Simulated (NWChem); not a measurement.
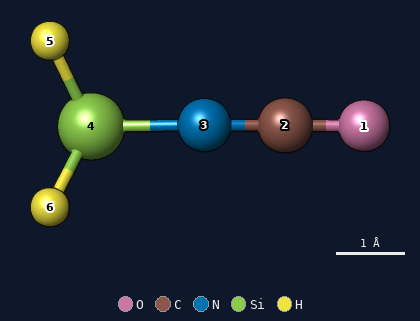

The structure (ball-and-stick view, seen on its broad side; atoms are numbered from 1 in the order of the input).

# Run report: CH₂NOSi (charge −1), single-point calculation (part 1 of 2)

CH₂NOSi, charge −1, computed with HF/6-311+G**, RHF (NWChem 7.3.0).

The geometry is that of the parent species in another charge or spin state. The geometry comes from this level: PBE0-D4/def2-TZVP.

Input
```
start input
title "CH2NOSi energy"
memory 2200 mb
charge -1
geometry units angstrom noautosym nocenter noautoz
 O     1.089700   -2.025700    1.610400
 C     0.648500   -1.177800    0.945400
 N     0.216300   -0.284900    0.279200
 Si   -0.683300    0.591600   -0.875300
 H     0.261300    1.214200   -1.839100
 H    -1.490500    1.618700   -0.166800
end
basis "ao basis" spherical bse
 O library 6-311+G**
 C library 6-311+G**
 N library 6-311+G**
 Si library 6-311+G**
 H library 6-311+G**
end
scf
 singlet
 rhf
 thresh 1e-08
 maxiter 80
end
task scf energy
```

Launched with:
```bash
nwchem input.nw > input.out
```

What the program printed
```
Northwest Computational Chemistry Package (NWChem) 7.3.0
             --------------------------------------------------------

           Job information
           ---------------

    nwchem branch   = 7.3.0
    use scalapack   = T
    input           = input.nw
    prefix          = input.
    data base       = ./input.db
    status          = startup
    nproc           =        1

           Memory information
           ------------------

    heap     =     72089600 doubles =      550.0 Mbytes
    stack    =     72089597 doubles =      550.0 Mbytes
    global   =    144179200 doubles =     1100.0 Mbytes (distinct from heap & stack)
    total    =    288358397 doubles =     2200.0 Mbytes
    verify   = yes
    hardfail = no

           Directory information
           ---------------------

  0 permanent = .
  0 scratch   = .

                                NWChem Input Module
                                -------------------

                                  CH2NOSi energy
                                  --------------

 Scaling coordinates for geometry "geometry" by  1.889725989
 (inverse scale =  0.529177249)

                             Geometry "geometry" -> ""
                             -------------------------

 Output coordinates in angstroms (scale by  1.889725989 to convert to a.u.)

  No.       Tag          Charge          X              Y              Z
 ---- ---------------- ---------- -------------- -------------- --------------
    1 O                    8.0000     1.08970000    -2.02570000     1.61040000
    2 C                    6.0000     0.64850000    -1.17780000     0.94540000
    3 N                    7.0000     0.21630000    -0.28490000     0.27920000
    4 Si                  14.0000    -0.68330000     0.59160000    -0.87530000
    5 H                    1.0000     0.26130000     1.21420000    -1.83910000
    6 H                    1.0000    -1.49050000     1.61870000    -0.16680000

      Atomic Mass
      -----------

      O                 15.994910
      C                 12.000000
      N                 14.003070
      Si                27.976930
      H                  1.007825

 Effective nuclear repulsion energy (a.u.)     130.1383227374

            Nuclear Dipole moment (a.u.)
            ----------------------------
        X                 Y               Z
 ---------------- ---------------- ----------------
     6.2876852818   -26.7422683548    11.8105984560

            XYZ format geometry
            -------------------
     6
 geometry
 O                     1.08970000    -2.02570000     1.61040000
 C                     0.64850000    -1.17780000     0.94540000
 N                     0.21630000    -0.28490000     0.27920000
 Si                   -0.68330000     0.59160000    -0.87530000
 H                     0.26130000     1.21420000    -1.83910000
 H                    -1.49050000     1.61870000    -0.16680000

 ==============================================================================
                                internuclear distances
 ------------------------------------------------------------------------------
       center one      |      center two      | atomic units |  angstroms
 ------------------------------------------------------------------------------
    2 C                |   1 O                |     2.20039  |     1.16440
    3 N                |   2 C                |     2.25812  |     1.19494
    4 Si               |   3 N                |     3.22385  |     1.70599
    5 H                |   4 Si               |     2.80852  |     1.48621
    6 H                |   4 Si               |     2.80831  |     1.48610
 ------------------------------------------------------------------------------
                         number of included internuclear distances:          5
 ==============================================================================

 ==============================================================================
                                 internuclear angles
 ------------------------------------------------------------------------------
        center 1       |       center 2       |       center 3       |  degrees
 ------------------------------------------------------------------------------
    1 O                |   2 C                |   3 N                |   178.34
    2 C                |   3 N                |   4 Si               |   162.16
    3 N                |   4 Si               |   5 H                |   108.60
    3 N                |   4 Si               |   6 H                |   108.60
    5 H                |   4 Si               |   6 H                |   111.40
 ------------------------------------------------------------------------------
                            number of included internuclear angles:          5
 ==============================================================================

                      Basis "ao basis" -> "" (spherical)
                      -----
  [basis functions not shown]

 Summary of "ao basis" -> "" (spherical)
 ------------------------------------------------------------------------------
       Tag                 Description            Shells   Functions and Types
 ---------------- ------------------------------  ------  ---------------------
 O                         6-311+G**                10       22   5s4p1d
 C                         6-311+G**                10       22   5s4p1d
 N                         6-311+G**                10       22   5s4p1d
 Si                        6-311+G**                14       30   7s6p1d
 H                         6-311+G**                 4        6   3s1p

                                 NWChem SCF Module
                                 -----------------

                                  CH2NOSi energy

  ao basis        = "ao basis"
  functions       =   108
  atoms           =     6
  closed shells   =    19
  open shells     =     0
  charge          =  -1.00
  wavefunction    = RHF
  input vectors   = atomic
  output vectors  = ./input.movecs
  use symmetry    = F
  symmetry adapt  = F

 Summary of "ao basis" -> "ao basis" (spherical)
 ------------------------------------------------------------------------------
       Tag                 Description            Shells   Functions and Types
 ---------------- ------------------------------  ------  ---------------------
 O                         6-311+G**                10       22   5s4p1d
 C                         6-311+G**                10       22   5s4p1d
 N                         6-311+G**                10       22   5s4p1d
 Si                        6-311+G**                14       30   7s6p1d
 H                         6-311+G**                 4        6   3s1p

 Forming initial guess at       0.0s

      Superposition of Atomic Density Guess
      -------------------------------------

 Sum of atomic energies:        -456.59124415

 Renormalizing density from      37.00 to     38

      Non-variational initial energy
      ------------------------------

 Total energy =    -465.820508
 1-e energy   =    -910.736403
 2-e energy   =     314.777572
 HOMO         =       0.115852
 LUMO         =       0.177976

 Starting SCF solution at       0.3s

 ----------------------------------------------
         Quadratically convergent ROHF

 Convergence threshold     :          1.000E-08
 Maximum no. of iterations :           80
 Final Fock-matrix accuracy:          1.000E-10
 ----------------------------------------------

              iter       energy          gnorm     gmax       time
             ----- ------------------- --------- --------- --------
                 1     -457.1650656568  2.08D+00  5.94D-01      0.9
                 2     -457.3105696373  8.83D-01  3.47D-01      2.1
                 3     -457.3310501433  3.39D-01  8.44D-02      2.7
                 4     -457.3357930480  2.47D-02  6.66D-03      4.2
                 5     -457.3359761231  4.44D-04  1.31D-04      7.2
                 6     -457.3359761613  8.31D-08  2.29D-08     12.4
                 7     -457.3359761613  3.13D-10  6.41D-11     15.7

       Final RHF  results
       ------------------

         Total SCF energy =   -457.335976161330
      One-electron energy =   -895.900392141117
      Two-electron energy =    308.426093242405
 Nuclear repulsion energy =    130.138322737382

        Time for solution =     15.4s

             Final eigenvalues
             -----------------

              1
    1  -68.5713
    2  -20.4428
    3  -15.4075
    4  -11.2265
    5   -5.9166
    6   -4.0241
    7   -4.0222
    8   -4.0218
    9   -1.3069
   10   -1.0769
   11   -0.6443
   12   -0.5664
   13   -0.4894
   14   -0.4880
   15   -0.4020
   16   -0.3230
   17   -0.2998
   18   -0.2530
   19   -0.0417
   20    0.1809
   21    0.1912
   22    0.2035
   23    0.2147
   24    0.2272
   25    0.2371
   26    0.2397
   27    0.2738
   28    0.3473
   29    0.3533

                       ROHF Final Molecular Orbital Analysis
                       -------------------------------------

 Vector    9  Occ=2.000000D+00  E=-1.306859D+00
              MO Center=  9.6D-01, -1.8D+00,  1.4D+00, r^2= 5.0D-01
   Bfn.  Coefficient  Atom+Function         Bfn.  Coefficient  Atom+Function
  ----- ------------  ---------------      ----- ------------  ---------------
     6      0.482944  1 O  s                 10      0.367340  1 O  s
    28      0.267678  2 C  s                  2     -0.174752  1 O  s

 Vector   10  Occ=2.000000D+00  E=-1.076851D+00
              MO Center=  3.5D-01, -6.0D-01,  4.9D-01, r^2= 7.0D-01
   Bfn.  Coefficient  Atom+Function         Bfn.  Coefficient  Atom+Function
  ----- ------------  ---------------      ----- ------------  ---------------
    50      0.428172  3 N  s                 54      0.393433  3 N  s
    28      0.234522  2 C  s                 46     -0.167215  3 N  s

 Vector   11  Occ=2.000000D+00  E=-6.443445D-01
              MO Center=  1.1D-01, -2.3D-01,  1.6D-01, r^2= 2.0D+00
   Bfn.  Coefficient  Atom+Function         Bfn.  Coefficient  Atom+Function
  ----- ------------  ---------------      ----- ------------  ---------------
    71     -0.281634  4 Si s                 28      0.275103  2 C  s
    54     -0.269000  3 N  s                 32      0.190522  2 C  s
    50     -0.183574  3 N  s                 52     -0.175522  3 N  py
    53      0.169479  3 N  pz                70      0.166324  4 Si s
    10     -0.154353  1 O  s

 Vector   12  Occ=2.000000D+00  E=-5.663532D-01
              MO Center=  9.8D-01, -1.8D+00,  1.4D+00, r^2= 1.8D+00
   Bfn.  Coefficient  Atom+Function         Bfn.  Coefficient  Atom+Function
  ----- ------------  ---------------      ----- ------------  ---------------
    10      0.383796  1 O  s                  6      0.247336  1 O  s
     8     -0.238122  1 O  py                 9      0.195711  1 O  pz
    28     -0.169871  2 C  s                  4     -0.159994  1 O  py
    30      0.160760  2 C  py

 Vector   13  Occ=2.000000D+00  E=-4.894269D-01
              MO Center=  8.0D-01, -1.5D+00,  1.2D+00, r^2= 1.4D+00
   Bfn.  Coefficient  Atom+Function         Bfn.  Coefficient  Atom+Function
  ----- ------------  ---------------      ----- ------------  ---------------
     8      0.217669  1 O  py                 7      0.183660  1 O  px
    12      0.177378  1 O  py                30      0.153442  2 C  py
    11      0.151532  1 O  px                29      0.151394  2 C  px

 Vector   14  Occ=2.000000D+00  E=-4.880351D-01
              MO Center=  8.0D-01, -1.5D+00,  1.2D+00, r^2= 1.4D+00
   Bfn.  Coefficient  Atom+Function         Bfn.  Coefficient  Atom+Function
  ----- ------------  ---------------      ----- ------------  ---------------
     7      0.224585  1 O  px                 9     -0.215364  1 O  pz
    11      0.185532  1 O  px                13     -0.177925  1 O  pz
    29      0.174662  2 C  px                31     -0.167654  2 C  pz

 Vector   15  Occ=2.000000D+00  E=-4.020089D-01
              MO Center= -5.7D-01,  1.0D+00, -8.5D-01, r^2= 2.2D+00
   Bfn.  Coefficient  Atom+Function         Bfn.  Coefficient  Atom+Function
  ----- ------------  ---------------      ----- ------------  ---------------
    72      0.298255  4 Si s                 71      0.274012  4 Si s
    54     -0.215107  3 N  s                 98      0.192996  5 H  s
   104      0.192964  6 H  s                 70     -0.166658  4 Si s

 Vector   16  Occ=2.000000D+00  E=-3.230117D-01
              MO Center= -1.4D-02,  6.6D-02, -4.7D-02, r^2= 4.2D+00
   Bfn.  Coefficient  Atom+Function         Bfn.  Coefficient  Atom+Function
  ----- ------------  ---------------      ----- ------------  ---------------
    98      0.166287  5 H  s                104     -0.166464  6 H  s
    55      0.162394  3 N  px                51      0.156429  3 N  px
    57     -0.155459  3 N  pz
```

Cost: the NWChem run behind this (6 atoms in its input) needed 17 s on one thread of AMD EPYC 9R45 (Zen 5). The host was shared, so the time is rough.
